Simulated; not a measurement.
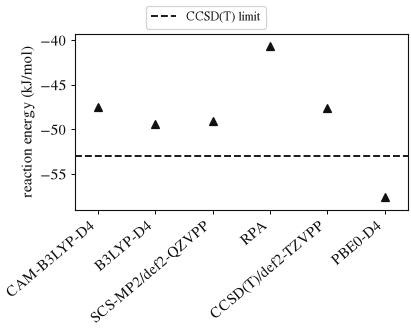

Electronic reaction energy of CH₇NSiZn (C[SiH2][NH][ZnH]) + BH₃S (BS) → ZnBH₃S (B[S][ZnH]) + CH₇NSi (C[SiH2]N) (SMILES in brackets) at several levels (functionals in def2-TZVPP unless a basis is named), isolated molecules at PBE0-D4 triple-zeta geometries, minima by their frequencies, no zero-point or thermal terms. The line is frozen-core CCSD(T) at the basis limit (MP2 extrapolated from triple and quadruple zeta, plus CCSD(T) less MP2 in a smaller set). Choice of cores on heavy atoms: Zn/Cu 3s3p. RPA holds a correlation term that converges slowly with the basis, so part of the distance to the limit is basis error. The distance of SCS-MP2/def2-QZVPP and CCSD(T)/def2-TZVPP to the limit includes basis error. The limit lies 5.3 kJ/mol from CCSD(T)/def2-TZVPP, so the line itself is uncertain by a part of that.

**What do zero-point energy and temperature add?**

Zero-point change 5.0 kJ/mol; at 298.15 K and 1 bar the CCSD(T) limit plus thermal terms gives an enthalpy of reaction of −47.1 and a free energy of −49.6 kJ/mol (harmonic PBE0-D4 modes, ideal gas).

**Give the values.**

| level | kJ/mol | less CCSD(T) limit |
| --- | --- | --- |
| CAM-B3LYP-D4 | −47.5 | 5.5 |
| B3LYP-D4 | −49.4 | 3.5 |
| SCS-MP2/def2-QZVPP | −49.0 | 3.9 |
| RPA | −40.6 | 12.3 |
| CCSD(T)/def2-TZVPP | −47.6 | 5.3 |
| PBE0-D4 | −57.7 | −4.7 |
| CCSD(T) limit | −53.0 | 0.0 |

Note: no scalar relativity up to krypton; one conformer of each flexible molecule.
